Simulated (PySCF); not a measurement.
**C₃LaN₃S₃: density, localisation and related maps**

```xyz
10

La    0.0000    0.0000    0.0000
N     2.3251    0.0000    0.0000
C     3.5444    0.0000    0.0000
S     5.1339    0.0000    0.0000
N    -1.1625    2.0136    0.0000
C    -1.7722    3.0695    0.0000
S    -2.5669    4.4461    0.0000
N    -1.1626   -2.0136    0.0000
C    -1.7722   -3.0695    0.0000
S    -2.5670   -4.4460    0.0000
```

Core potentials replace the inner electrons of La.

Method: RKS PBE, La lcecp-1-SVP with ECP46, N def2-SVP, C def2-SVP, S def2-SVP; non-relativistic Hamiltonian with scalar-relativistic core potentials where named; density fitting (PySCF 2.14.0).

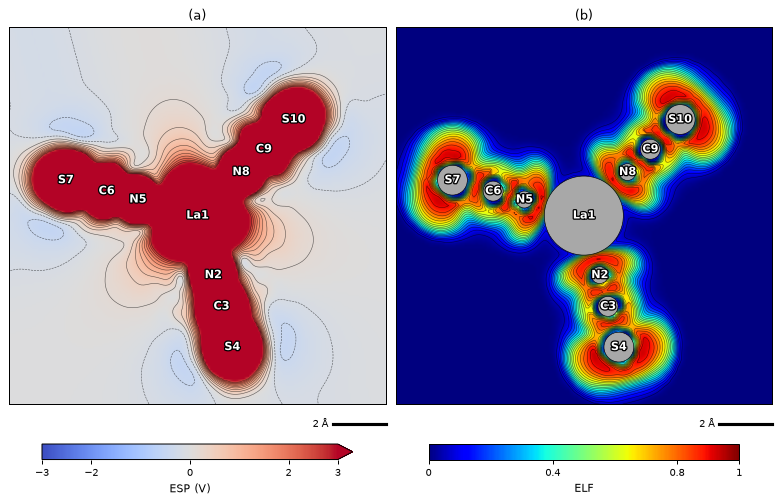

Figure 1. (a) electrostatic potential; (b) electron localisation function on the molecular plane. Grey discs cover the atomic cores in the ELF map.

Q: What does the map show?

A:
- Atoms in the plane: La, N, C and S.
- C–N (1.22 Å): the ELF peaks at about 0.85 between the atoms (a short, multiple covalent bond).
- C–S (1.59 Å): the ELF peaks at about 0.90 between the atoms, as expected for localised, covalent bonding.
- La–N (2.33 Å): the ELF peaks at about 0.90 in the valence shell of N, 0.6 Å from its nucleus, and drops to about 0.20 between the two atoms (a closed-shell, largely ionic contact).
- The ELF also peaks beside S4, S7 and S10, away from the bonds: lone-pair regions.
- In this plane, outside the dense part of the molecule, the potential is most negative (−0.6 V) near S4, S7 and S10.

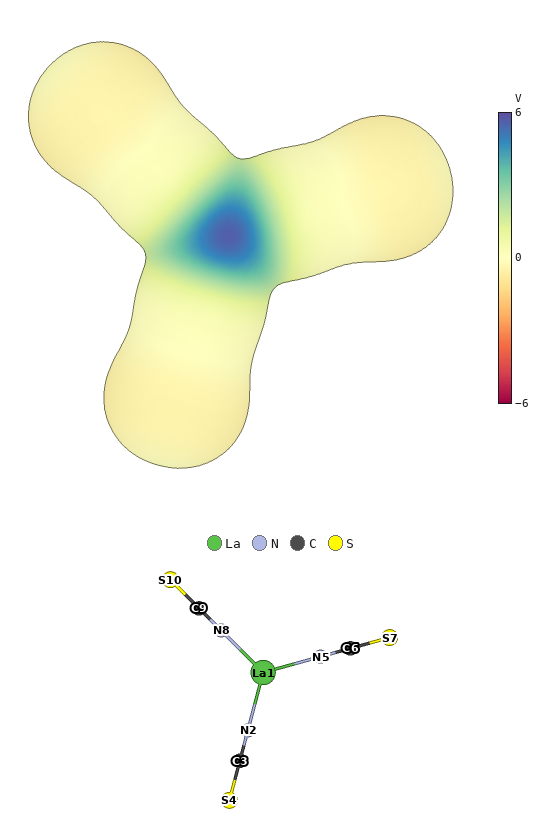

Figure 2. The molecular electrostatic potential painted on the density surface at 0.001 e/bohr³, seen across its widest extent; the colour scale runs from red (negative) to blue (positive). The bare structure is drawn below in the same view.

Q: Describe the electrostatic potential map.

A: The most negative region (about −0.5 V, or −12 kcal/mol for a unit charge) lies over S4, S7 and S10, the most positive (about +5.4 V, or +125 kcal/mol for a unit charge) over La1.

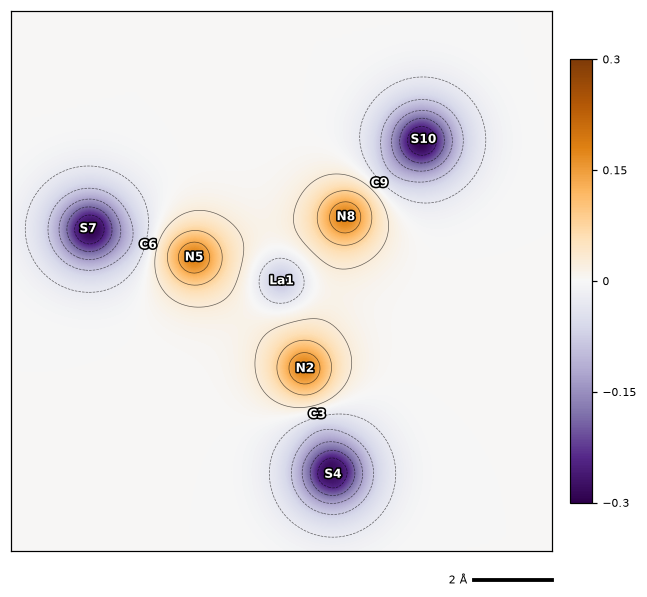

Figure 3. The HOMO−1 on a plane 0.8 Å above the molecular plane (values in Å⁻³ᐟ²; the overall sign is arbitrary).

Q: What is the character of this orbital?

A: By Hirshfeld shares it lies mainly on S4 (about 20 %), S7 (about 20 %), S10 (about 20 %), N5 (about 10 %), N8 (about 10 %) and N2 (about 10 %); it changes sign across the molecular plane (π type). Its energy is −6.11 eV.

Cost: the PySCF run behind this (10 atoms in its input) took 21 s on 4 threads of Arm Neoverse V2. The host was shared with other jobs.
